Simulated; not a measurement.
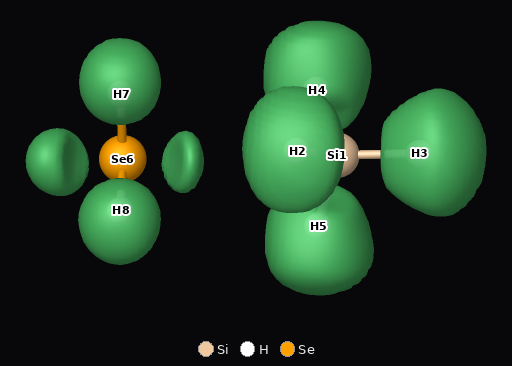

Figure 1: SiH₄···H₂Se (SMILES [SiH4].[SeH2]). Isosurface of the ELF at 0.9 (green), seen across its widest extent. Core shells and regions of very low density are left out.

Geometry: PBE0-D4/def2-TZVP.

Method: RKS PBE0-D4/def2-TZVPPD.

```xyz
8

Si   -0.0574    0.0911   -1.4368
H     1.1780    0.4668   -0.7040
H     0.1658    0.3034   -2.8922
H    -1.1873    0.9432   -0.9914
H    -0.3710   -1.3392   -1.1985
Se   -0.5407   -0.4163    2.3673
H     0.0027    0.9394    2.5016
H     0.8099   -0.9885    2.3540
```

Describe the localisation domains.

Answer. The surface consists of six regions around hydrogen nuclei and two lobes on Se, pointing away from the bonds (lone pairs, which may merge into one lobe).

Values along some short contacts:
Si1···Se6 (3.87 Å): the ELF dips to about 0 between them; a non-bonded, intermolecular contact. Se–H (1.47 Å): the ELF climbs to about 1 towards the hydrogen, as it does in any bond to H.

Timing: the PBE0-D4/def2-TZVPPD run behind this (8 atoms in its input) needed 1.1 s on 4 threads of Intel Xeon 6975P-C. Launch command: `dft run in.yaml --threads 4 --pin off --events-out ev --progress --plain --max-ram 9574MiB`. The host was shared, and the program was a development build.
